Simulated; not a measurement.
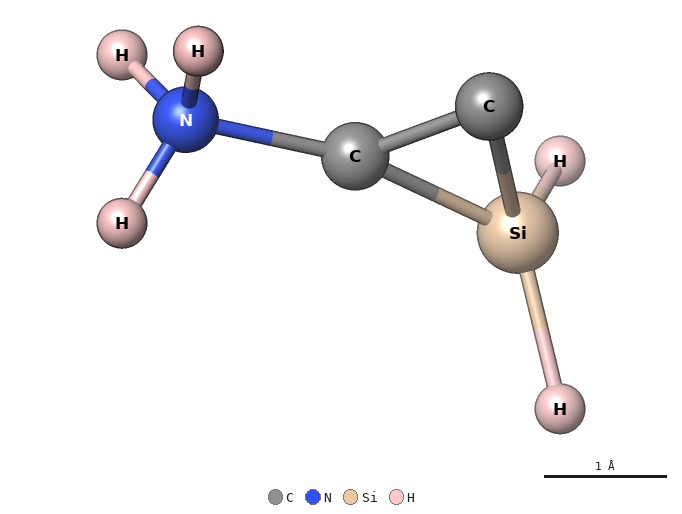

Atoms fade into the background with distance from the viewer. The geometry was computed by an optimisation with PBE0-D4/def2-TZVP. No frequency run is at hand to confirm it as a minimum. Masses are those of the most abundant isotopes; constants are for the rigid equilibrium geometry.

> What kind of rotor is it, and what are its rotational constants in MHz?

An asymmetric top (Cs): A = 18166, B = 3930, C = 3422 MHz. Ray's parameter κ is −0.93, close to the prolate limit.

The PBE0-D4/def2-TZVP run behind this (9 atoms in its input) needed 25 s of wall time on 2 threads of Arm Neoverse V2. The host was shared with other jobs. The program was a development build.
